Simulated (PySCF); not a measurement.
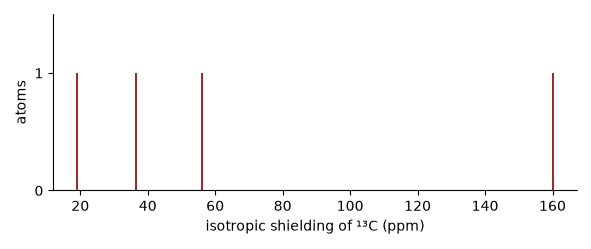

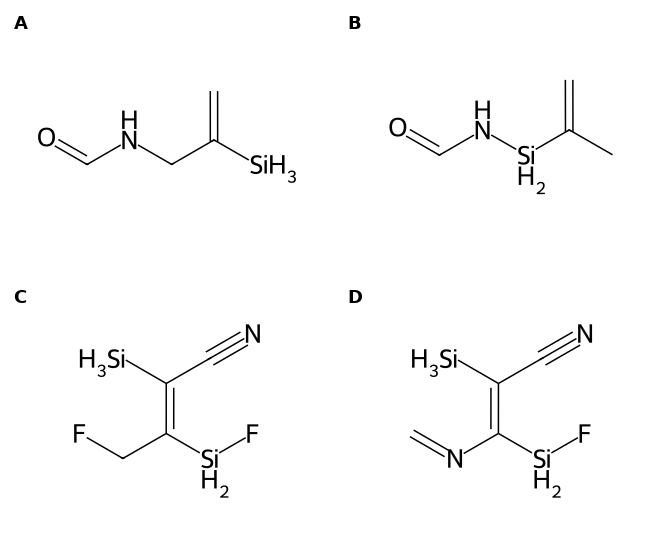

The sticks are computed shieldings of one of the molecules, for one fixed geometry (GFN2-xTB) with near-equal lines merged to their mean. Low shielding means a high chemical shift. Method: GIAO PBE0/pcSseg-1 NMR shielding, non-relativistic, gas phase (PySCF 2.14.0).

Match the spectrum to a structure.

B, `C=C(C)[SiH2]NC=O`. Its 4 C atoms give lines at 19.0, 36.5, 56.2, 160.1 ppm.

The geometry is semi-empirical. Around Si such bond lengths and angles can be off by a tenth of an ångström or more and by several degrees, and values that hang on the shape move with them.

Cost: 4 timed runs behind this (PBE0/pcSseg-1 NMR shielding; inputs of 16 atoms) took 45 to 77 s of wall time each, on one thread of Arm Neoverse N1. The hosts were shared with other jobs, which can slow a run.
